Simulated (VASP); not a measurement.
# SnTe2: band edges, masses and strain, part 2 of 2

Wanted: where the band edges of SnTe2 lie, how heavy the carriers are and how strain moves the gap. The cell is generated by rule, not measured, and may not be a known phase.

VASP 6.6.1, plane waves and PAW; the level of theory is named at each step.

Still holding for the runs below: The k-mesh is coarse for a metal.

So far. Step 3 (Bands on a dense mesh): Of the bands kept, 3 cross the Fermi level on this path.

The structure was built from a prototype and need not be the compound's stable phase.

## (4) Bands with spin-orbit coupling

This step: PBE, spin-orbit coupling; plane waves and PAW (Sn_d, Te); invented cell (VASP 6.6.1).

Spin-orbit coupling can split and shift the band edges, more so for heavy elements, so the bands are solved again with spinors.

INCAR reads:

```
SYSTEM = SnTe2
PREC = Accurate
ENCUT = 400
EDIFF = 1E-06
NELM = 100
ISMEAR = 0
SIGMA = 0.02
LREAL = .FALSE.
ALGO = Normal
GGA = PE
LNONCOLLINEAR = .TRUE.
MAGMOM = 0 0 0 0 0 0 0 0 0
NBANDS = 38
GGA_COMPAT = .FALSE.
LASPH = .TRUE.
LSORBIT = .TRUE.
LORBIT = 11
LWAVE = .FALSE.
LCHARG = .FALSE.
KPAR = 4
ISIF = 2
```

POSCAR reads:

```
SnTe2
1.0
    0.0000000000      3.7948100000      3.7948100000
    3.7948100000      0.0000000000      3.7948100000
    3.7948100000      3.7948100000      0.0000000000
Sn Te
1 2
Direct
    0.0000000000      0.0000000000      0.0000000000
    0.2500000000      0.2500000000      0.2500000000
    0.7500000000      0.7500000000      0.7500000000
```

KPOINTS reads:

```
Automatic mesh
0
Gamma
6 6 6
0 0 0
```

KPOINTS_OPT reads:

```
Line mode
16
Line-mode
Reciprocal
  0.00000000   0.00000000   0.00000000 GAMMA
  0.50000000   0.00000000   0.50000000 X

  0.50000000   0.00000000   0.50000000 X
  0.50000000   0.25000000   0.75000000 W

  0.50000000   0.25000000   0.75000000 W
  0.37500000   0.37500000   0.75000000 K

  0.37500000   0.37500000   0.75000000 K
  0.00000000   0.00000000   0.00000000 GAMMA

  0.00000000   0.00000000   0.00000000 GAMMA
  0.50000000   0.50000000   0.50000000 L

  0.50000000   0.50000000   0.50000000 L
  0.62500000   0.25000000   0.62500000 U

  0.62500000   0.25000000   0.62500000 U
  0.50000000   0.25000000   0.75000000 W

  0.50000000   0.25000000   0.75000000 W
  0.50000000   0.50000000   0.50000000 L

  0.50000000   0.50000000   0.50000000 L
  0.37500000   0.37500000   0.75000000 K

  0.62500000   0.25000000   0.62500000 U
  0.50000000   0.00000000   0.50000000 X
```

The projector-augmented-wave data sets are Sn_d and Te (PBE family, release 64).

The run is started by

```bash
mpirun -np 4 vasp_ncl
```

The log of the run:

```text
[... set-up lines as in an earlier step ...]
 entering main loop
       N       E                     dE             d eps       ncg     rms          rms(c)
DAV:   1     0.189578157583E+03    0.18958E+03   -0.95740E+03  1228   0.115E+03
DAV:   2     0.156582642553E+02   -0.17392E+03   -0.16675E+03  1286   0.303E+02
DAV:   3    -0.879638123171E+01   -0.24455E+02   -0.23614E+02  1490   0.121E+02
DAV:   4    -0.100437493870E+02   -0.12474E+01   -0.12320E+01  1384   0.295E+01
DAV:   5    -0.100946235448E+02   -0.50874E-01   -0.50860E-01  1730   0.596E+00    0.577E+00
DAV:   6    -0.100675223164E+02    0.27101E-01   -0.55003E-02  1528   0.234E+00    0.375E+00
DAV:   7    -0.100683352245E+02   -0.81291E-03   -0.21150E-02  1490   0.853E-01    0.201E+00
DAV:   8    -0.100696296670E+02   -0.12944E-02   -0.18124E-03  1448   0.287E-01    0.185E-01
DAV:   9    -0.100695222461E+02    0.10742E-03   -0.77790E-04  1562   0.302E-01    0.738E-02
DAV:  10    -0.100696669047E+02   -0.14466E-03   -0.17678E-04  1344   0.716E-02    0.374E-02
DAV:  11    -0.100696883429E+02   -0.21438E-04   -0.10862E-05  1502   0.219E-02    0.206E-02
DAV:  12    -0.100697082734E+02   -0.19931E-04   -0.21534E-05  1178   0.186E-02    0.806E-03
DAV:  13    -0.100697112231E+02   -0.29498E-05   -0.22744E-06  1148   0.934E-03    0.366E-03
DAV:  14    -0.100697121682E+02   -0.94510E-06   -0.18361E-06  1032   0.643E-03
   1 F= -.10069712E+02 E0= -.10068967E+02  d E =-.149084E-02  mag=    -0.0000     0.0000     0.0000
 Start KPOINTS_OPT (optional k-point list driver)
k-point batch [1-16\160]
       N       E                     dE             ncg
DAV:   1     0.550540358823E+03   -0.35567E+04     1216
DAV:   2    -0.219330415796E+04   -0.27438E+04     1264
DAV:   3    -0.258793581616E+04   -0.39463E+03     1416
DAV:   4    -0.261040024947E+04   -0.22464E+02     1392
DAV:   5    -0.261126380426E+04   -0.86355E+00     1634
DAV:   6    -0.261128274291E+04   -0.18939E-01     1632
DAV:   7    -0.261128336586E+04   -0.62295E-03     1722
DAV:   8    -0.261128337166E+04   -0.58073E-05     1536
DAV:   9    -0.261128337178E+04   -0.11302E-06      848
[...]
k-point batch [145-160\160]
       N       E                     dE             ncg
DAV:   1     0.561872949478E+03   -0.89412E+04     1230
DAV:   2    -0.221255781806E+04   -0.27744E+04     1280
DAV:   3    -0.261273510937E+04   -0.40018E+03     1490
DAV:   4    -0.263227313804E+04   -0.19538E+02     1416
DAV:   5    -0.263307578515E+04   -0.80265E+00     1728
DAV:   6    -0.263309113717E+04   -0.15352E-01     1672
DAV:   7    -0.263309167554E+04   -0.53837E-03     1770
DAV:   8    -0.263309168016E+04   -0.46275E-05     1528
DAV:   9    -0.263309168029E+04   -0.12344E-06      926
```

It took 3.8 min on 4 MPI ranks of Intel Xeon Platinum 8259CL at 2.50GHz (Skylake/Cascade Lake), shared host; peak memory 1.8 GiB.

From OUTCAR (step 4):

```text
The static configuration has the point symmetry O_h .

 Found     16 irreducible k-points:

   k-points           NKPTS =     16   k-points in BZ     NKDIM =     16   number of bands    NBANDS=     38

   NELECT =      26.0000    total number of electrons

 E-fermi :   4.8030

 k-point     1 :       0.0000    0.0000    0.0000
  band No.  band energies     occupation
    ...
     24       3.0132      1.00000
     25       3.7141      1.00000
     26       3.7141      1.00000
     27       3.7141      1.00000
     28       3.7141      1.00000
     29       6.0057      0.00000
     30       6.0057      0.00000
     31       6.5888      0.00000
     32       6.5888      0.00000
     33       6.5888      0.00000
    ...

 k-point     2 :       0.1667    0.0000    0.0000
  band No.  band energies     occupation
    ...
     24       3.1334      1.00000
     25       3.6606      1.00000
     26       3.6606      1.00000
     27       4.5073      1.00000
     28       4.5073      1.00000
     29       6.2805      0.00000
     30       6.2805      0.00000
     31       6.6720      0.00000
     32       6.6720      0.00000
     33       6.7652      0.00000
    ...

  Total       -1.1501294     -1.1501294     -1.1501294      0.0000000      0.0000000      0.0000000
  in kB      -16.8599851    -16.8599851    -16.8599851      0.0000000      0.0000000      0.0000000
  external PRESSURE =     -16.8599851 kB  Pullay stress =       0.0000000 kB

 POSITION                                       TOTAL-FORCE (eV/Angst)
 -----------------------------------------------------------------------------------
      0.00000      0.00000      0.00000        -0.000000     -0.000000     -0.000000
      1.89741      1.89741      1.89741         0.000000      0.000000     -0.000000
      5.69222      5.69222      5.69222        -0.000000     -0.000000      0.000000
 -----------------------------------------------------------------------------------
    total drift:                                0.000000      0.000000      0.000000

  FREE ENERGIE OF THE ION-ELECTRON SYSTEM (eV)
  ---------------------------------------------------
  free  energy   TOTEN  =       -10.0697121682 eV

  energy  without entropy=      -10.0682213286  energy(sigma->0) =      -10.06896675

 Spin-Orbit-Coupling matrix elements
 Ion:    1  E_soc:     -0.0841811
 Ion:    2  E_soc:     -0.3074107
 Ion:    3  E_soc:     -0.3074107

 total charge
# of ion       s       p       d       tot
------------------------------------------
    1        1.355   0.694   9.981  12.031
    2        1.413   1.840   0.021   3.274
    3        1.413   1.840   0.021   3.274
--------------------------------------------------
tot          4.182   4.374  10.024  18.579

 magnetization (x)
# of ion       s       p       d       tot
------------------------------------------
    1        0.000   0.000   0.000   0.000
    2       -0.000  -0.000  -0.000  -0.000
    3       -0.000  -0.000  -0.000  -0.000
--------------------------------------------------
tot         -0.000  -0.000  -0.000  -0.000

 magnetization (y)
# of ion       s       p       d       tot
------------------------------------------
    1        0.000   0.000  -0.000   0.000
    2        0.000   0.000  -0.000  -0.000
    3        0.000   0.000  -0.000  -0.000
--------------------------------------------------
tot          0.000   0.000  -0.000  -0.000

 magnetization (z)
# of ion       s       p       d       tot
------------------------------------------
    1        0.000  -0.000  -0.000  -0.000
    2        0.000   0.000   0.000   0.000
    3        0.000   0.000   0.000   0.000
--------------------------------------------------
tot          0.000   0.000  -0.000   0.000

[... 7 parts as in an earlier step ...]

[... 5 further parts left out ...]
```

LASPH is switched on together with spin-orbit coupling, so the change from the scalar run holds both.

Numbers from this step:

```
SCF cycles              : 14
bands                   : 38
irreducible k-points    : 16
free energy (TOTEN)     : -10.07 eV
energy at zero smearing : -10.07 eV
Fermi energy            : 4.803 eV
pressure                : -1.686 GPa
```

The spin moment in the PAW sphere vanishes on all atoms.

On-site spin-orbit energy by atom:

```csv
atom,on-site spin-orbit energy (eV)
Sn1,-0.084
Te2,-0.307
Te3,-0.307
```

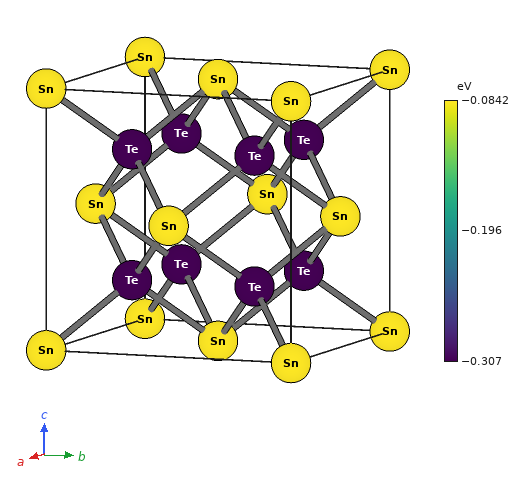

Atoms coloured by on-site spin-orbit energy. Some periodic images of atoms are drawn too.

The electronic bands at the labelled points (eV, zero at the Fermi level; # counts the bands kept):

```csv
point,#9,#10,#11,#12,#13,#14,#15,#16
Γ,-1.79,-1.79,-1.09,-1.09,-1.09,-1.09,1.20,1.20
X,0.06,0.06,0.66,0.66,0.88,0.88,1.83,1.83
W,-0.93,-0.93,0.55,0.55,0.69,0.69,2.44,2.44
K,-0.85,-0.85,-0.22,-0.22,0.71,0.71,2.92,2.92
Γ,-1.79,-1.79,-1.09,-1.09,-1.09,-1.09,1.20,1.20
L,-2.01,-2.01,-1.51,-1.51,0.47,0.47,2.78,2.78
U,-0.85,-0.85,-0.22,-0.22,0.71,0.71,2.92,2.92
W,-0.93,-0.93,0.55,0.55,0.69,0.69,2.44,2.44
L,-2.01,-2.01,-1.51,-1.51,0.47,0.47,2.78,2.78
K,-0.85,-0.85,-0.22,-0.22,0.71,0.71,2.92,2.92
jump to U,-0.85,-0.85,-0.22,-0.22,0.71,0.71,2.92,2.92
X,0.06,0.06,0.66,0.66,0.88,0.88,1.83,1.83
```

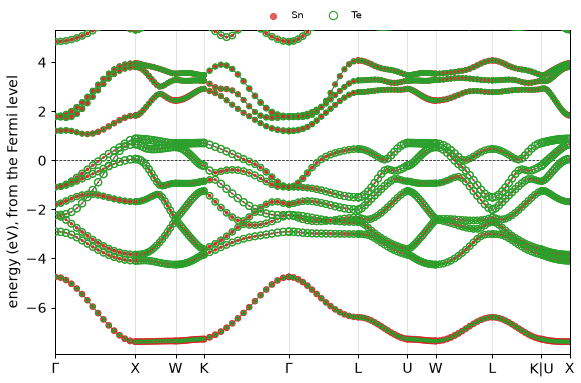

Electronic bands along the path; dots are coloured as in the legend, and their area grows with the weight.

## (5) Orbitals for bands with HSE06

This step: PBE; plane waves and PAW (Sn_d, Te); invented cell (VASP 6.6.1).

The hybrid starts from PBE orbitals, which saves many expensive cycles.

INCAR reads:

```
SYSTEM = SnTe2
PREC = Accurate
ENCUT = 400
EDIFF = 1E-05
NELM = 100
ISMEAR = 0
SIGMA = 0.02
LREAL = .FALSE.
ALGO = Normal
GGA = PE
NBANDS = 19
LORBIT = 11
LWAVE = .TRUE.
LCHARG = .FALSE.
KPAR = 4
```

POSCAR is that of step 4.

KPOINTS reads:

```
Automatic mesh
0
Gamma
4 4 4
0 0 0
```

The run is started by

```bash
mpirun -np 4 vasp_std
```

The log of the run:

```text
[... set-up lines as in an earlier step ...]
 entering main loop
       N       E                     dE             d eps       ncg     rms          rms(c)
DAV:   1     0.160741112647E+03    0.16074E+03   -0.10021E+04   304   0.117E+03
DAV:   2     0.707709664334E+01   -0.15366E+03   -0.14987E+03   334   0.290E+02
DAV:   3    -0.906550821656E+01   -0.16143E+02   -0.15897E+02   379   0.955E+01
DAV:   4    -0.967191082513E+01   -0.60640E+00   -0.59891E+00   343   0.190E+01
DAV:   5    -0.969628687089E+01   -0.24376E-01   -0.24375E-01   403   0.403E+00    0.517E+00
DAV:   6    -0.968158235823E+01    0.14705E-01   -0.48374E-02   343   0.178E+00    0.328E+00
DAV:   7    -0.968419327677E+01   -0.26109E-02   -0.34242E-02   331   0.116E+00    0.214E-01
DAV:   8    -0.968369343450E+01    0.49984E-03   -0.60611E-03   331   0.659E-01    0.894E-02
DAV:   9    -0.968390523185E+01   -0.21180E-03   -0.38511E-04   319   0.133E-01    0.317E-02
DAV:  10    -0.968391509634E+01   -0.98645E-05   -0.14802E-05   290   0.280E-02
   1 F= -.96839151E+01 E0= -.96823938E+01  d E =-.304253E-02
 writing wavefunctions
```

It took 8 s on 4 MPI ranks; peak memory 0.78 GiB; 29 s of CPU time.

From OUTCAR (step 5):

```text
   k-points           NKPTS =      8   k-points in BZ     NKDIM =      8   number of bands    NBANDS=     19

   NELECT =      26.0000    total number of electrons

 E-fermi :   4.6874

 k-point     1 :       0.0000    0.0000    0.0000
  band No.  band energies     occupation
    ...
     10       2.3309      2.00000
     11       2.3309      2.00000
     12       3.4809      2.00000
     13       3.4809      2.00000
     14       3.4809      2.00000
     15       6.3944      0.00000
     16       6.3944      0.00000
     17       6.3944      0.00000
     18       9.6364      0.00000
     19       9.6364      0.00000

  Total       -1.0878125     -1.0878125     -1.0878125     -0.0000000      0.0000000     -0.0000000
  in kB      -15.9464691    -15.9464691    -15.9464691     -0.0000000      0.0000000     -0.0000000
  external PRESSURE =     -15.9464691 kB  Pullay stress =       0.0000000 kB

 POSITION                                       TOTAL-FORCE (eV/Angst)
 -----------------------------------------------------------------------------------
      0.00000      0.00000      0.00000         0.000000      0.000000     -0.000000
      1.89741      1.89741      1.89741         0.000000      0.000000      0.000000
      5.69222      5.69222      5.69222        -0.000000     -0.000000     -0.000000
 -----------------------------------------------------------------------------------
    total drift:                               -0.000000      0.000000      0.000000

  FREE ENERGIE OF THE ION-ELECTRON SYSTEM (eV)
  ---------------------------------------------------
  free  energy   TOTEN  =        -9.6839150963 eV

  energy  without entropy=       -9.6808725670  energy(sigma->0) =       -9.68239383

[... 6 parts as in an earlier step ...]

[... 10 further parts left out ...]
```

Numbers from this step:

* SCF cycles: 10
* bands: 19
* irreducible k-points: 8
* free energy (TOTEN): -9.684 eV
* energy at zero smearing: -9.682 eV
* Fermi energy: 4.687 eV
* pressure: -1.595 GPa

The run ends at a pressure of -1.59 GPa.

## (6) Bands with HSE06

This step: HSE06; plane waves and PAW (Sn_d, Te); invented cell (VASP 6.6.1).

A quarter of screened exact exchange corrects much of the semilocal gap error; its cost forces a coarser mesh.

INCAR reads:

```
SYSTEM = SnTe2
PREC = Accurate
ENCUT = 400
EDIFF = 1E-06
NELM = 100
ISMEAR = 0
SIGMA = 0.02
LREAL = .FALSE.
ALGO = Normal
LHFCALC = .TRUE.
AEXX = 0.25
GGA = PE
HFSCREEN = 0.2
LASPH = .TRUE.
NBANDS = 19
PRECFOCK = Fast
LORBIT = 11
LWAVE = .FALSE.
LCHARG = .FALSE.
KPAR = 4
ISIF = 2
```

POSCAR is that of step 5.

KPOINTS is that of step 5.

Edit KPOINTS_OPT of step 4 so:

```diff
@@ -1,3 +1,3 @@
 Line mode
-16
+8
 Line-mode
```

The WAVECAR or CHGCAR of an earlier step is read.

The run is started by

```bash
mpirun -np 4 vasp_std
```

The log of the run:

```text
[banner, memory and clock lines left out]
running    4 mpi-ranks, on    1 nodes
 distrk:  each k-point on    1 cores,    4 groups
 distr:  one band on    1 cores,    1 groups

 POSCAR found type information on POSCAR SnTe
 POSCAR found :  2 types and       3 ions
 LDA part: xc-table for (Slater+PW92), standard interpolation
 found WAVECAR, reading the header
 POSCAR, INCAR and KPOINTS ok, starting setup
 FFT: planning ... GRIDC
 FFT: planning ... GRID_SOFT
 FFT: planning ... GRID
 reading WAVECAR
 the WAVECAR file was read successfully
 initial charge from wavefunction
 entering main loop
       N       E                     dE             d eps       ncg     rms          rms(c)
DAV:   1    -0.116111168460E+02   -0.11611E+02   -0.18724E+00   307   0.939E+00    0.128E+01
DAV:   2    -0.116207627403E+02   -0.96459E-02   -0.46727E-02   362   0.159E+00    0.818E+00
DAV:   3    -0.116195939089E+02    0.11688E-02   -0.30812E-03   410   0.345E-01    0.528E+00
DAV:   4    -0.116191835410E+02    0.41037E-03   -0.51425E-04   330   0.136E-01    0.320E+00
DAV:   5    -0.116190812347E+02    0.10231E-03   -0.16795E-04   381   0.809E-02    0.194E+00
DAV:   6    -0.116190558342E+02    0.25400E-04   -0.35098E-05   319   0.405E-02    0.117E+00
DAV:   7    -0.116190502764E+02    0.55578E-05   -0.99675E-06   328   0.222E-02    0.704E-01
DAV:   8    -0.116190511383E+02   -0.86184E-06   -0.30190E-06   313   0.116E-02
   1 F= -.11619051E+02 E0= -.11617530E+02  d E =-.304253E-02
 Start KPOINTS_OPT (optional k-point list driver)
k-point batch [1-8\80]
       N       E                     dE             ncg
DAV:   1     0.192245263686E+01   -0.22903E+04      304
DAV:   2    -0.141745097802E+04   -0.14194E+04      313
DAV:   3    -0.158915808688E+04   -0.17171E+03      355
DAV:   4    -0.160002943407E+04   -0.10871E+02      343
DAV:   5    -0.160041929583E+04   -0.38986E+00      399
DAV:   6    -0.160043028552E+04   -0.10990E-01      390
DAV:   7    -0.160043051934E+04   -0.23383E-03      395
DAV:   8    -0.160043052506E+04   -0.57210E-05      310
DAV:   9    -0.160043052538E+04   -0.31669E-06      211
[...]
k-point batch [73-80\80]
       N       E                     dE             ncg
DAV:   1    -0.480984342708E+02   -0.51646E+04      307
DAV:   2    -0.145005660298E+04   -0.14020E+04      320
DAV:   3    -0.160621618073E+04   -0.15616E+03      369
DAV:   4    -0.161574556388E+04   -0.95294E+01      407
DAV:   5    -0.161599880541E+04   -0.25324E+00      393
DAV:   6    -0.161600444173E+04   -0.56363E-02      436
DAV:   7    -0.161600455087E+04   -0.10914E-03      385
DAV:   8    -0.161600455324E+04   -0.23629E-05      312
DAV:   9    -0.161600455341E+04   -0.17799E-06      224
```

Run time: 30 min. Hardware: 4 MPI ranks; peak memory 1.4 GiB.

Parts of OUTCAR (step 6):

```text
   k-points           NKPTS =      8   k-points in BZ     NKDIM =     64   number of bands    NBANDS=     19

   NELECT =      26.0000    total number of electrons

  exchange ACFDT corr.  =         0.00000000  see jH, gK, PRB 81, 115126

 E-fermi :   4.4727

 k-point     1 :       0.0000    0.0000    0.0000
  band No.  band energies     occupation
    ...
     10       1.6929      2.00000
     11       1.6929      2.00000
     12       3.0777      2.00000
     13       3.0777      2.00000
     14       3.0777      2.00000
     15       6.5366      0.00000
     16       6.5366      0.00000
     17       6.5366      0.00000
     18       9.8811      0.00000
     19       9.8811      0.00000

  Total       -2.0812041     -2.0812041     -2.0812041      0.0000000      0.0000000      0.0000000
  in kB      -30.5088016    -30.5088016    -30.5088016      0.0000000      0.0000000      0.0000000
  external PRESSURE =     -30.5088016 kB  Pullay stress =       0.0000000 kB

 POSITION                                       TOTAL-FORCE (eV/Angst)
 -----------------------------------------------------------------------------------
      0.00000      0.00000      0.00000         0.000000      0.000000      0.000000
      1.89741      1.89741      1.89741         0.000000      0.000000      0.000000
      5.69222      5.69222      5.69222        -0.000000     -0.000000     -0.000000
 -----------------------------------------------------------------------------------
    total drift:                               -0.000000     -0.000002     -0.000001

  FREE ENERGIE OF THE ION-ELECTRON SYSTEM (eV)
  ---------------------------------------------------
  free  energy   TOTEN  =       -11.6190511383 eV

  energy  without entropy=      -11.6160086089  energy(sigma->0) =      -11.61752987

[... 7 parts as in an earlier step ...]

[... 9 further parts left out ...]
```

The k-mesh is coarse for exact exchange; levels may shift by about 0.1 eV on a finer one. The PAW data sets were made with PBE, which is usual practice but a small mismatch for other functionals.

This step gave:

| Property | Result |
| --- | --- |
| SCF cycles | 8 |
| free energy (TOTEN) | -11.62 eV |
| energy at zero smearing | -11.62 eV |
| Fermi energy | 4.473 eV |
| pressure | -3.051 GPa |

Electronic bands along the path, in eV, zero at the Fermi level; # counts the bands kept:

| point | #3 | #4 | #5 | #6 | #7 | #8 | #9 | #10 |
| --- | --- | --- | --- | --- | --- | --- | --- | --- |
| Γ | -2.78 | -2.78 | -1.40 | -1.40 | -1.40 | 2.06 | 2.06 | 2.06 |
| X | -4.44 | -1.72 | 0.45 | 0.45 | 1.15 | 2.36 | 4.58 | 4.58 |
| W | -2.62 | -2.62 | -0.94 | 0.70 | 0.86 | 2.99 | 4.03 | 4.03 |
| K | -4.11 | -1.05 | -0.98 | -0.29 | 0.91 | 3.58 | 3.95 | 3.98 |
| Γ | -2.78 | -2.78 | -1.40 | -1.40 | -1.40 | 2.06 | 2.06 | 2.06 |
| L | -3.03 | -2.56 | -1.93 | -1.93 | 0.59 | 3.66 | 3.66 | 4.82 |
| U | -4.11 | -1.05 | -0.98 | -0.29 | 0.91 | 3.58 | 3.95 | 3.98 |
| W | -2.62 | -2.62 | -0.94 | 0.70 | 0.86 | 2.99 | 4.03 | 4.03 |
| L | -3.03 | -2.56 | -1.93 | -1.93 | 0.59 | 3.66 | 3.66 | 4.82 |
| K | -4.11 | -1.05 | -0.98 | -0.29 | 0.91 | 3.58 | 3.95 | 3.98 |
| jump to U | -4.11 | -1.05 | -0.98 | -0.29 | 0.91 | 3.58 | 3.95 | 3.98 |
| X | -4.44 | -1.72 | 0.45 | 0.45 | 1.15 | 2.36 | 4.58 | 4.58 |

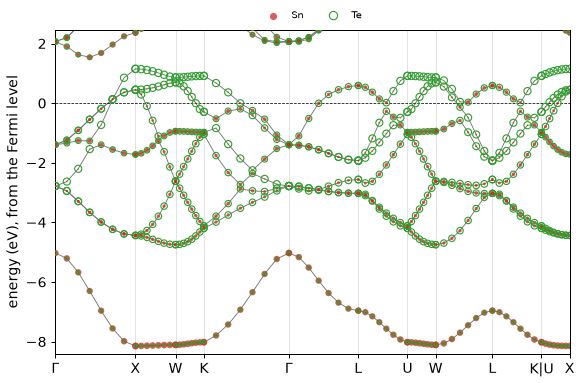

Electronic bands along the path; dots are coloured as in the legend, and their area grows with the weight.

## (7) Results

```json
{
  "gap, PBE": "none",
  "gap with spin-orbit coupling": "none",
  "gap, HSE06 without spin-orbit coupling": "none"
}
```

**Reading.** At this level the bands overlap or touch. Masses were not obtained, since there is no gap at this level. The strain response was not obtained, since there is no gap at this level.

[Lines on the potential files, build, host, timing and source positions are cut from VASP's logs without a mark.]

[Logs are printed without paths, hosts, clocks, repeated set-up lines and the standing remarks that a program may print on its own settings, such as how far it seeks lower states.]

[Hosts, paths, dates, database ids (printed as entryN), source tags and the programs' standing remarks are cut or masked in the printed files.]

[In band tables of VASP the shares of atoms and orbitals are scaled to a sum of 1 inside the atoms' spheres.]
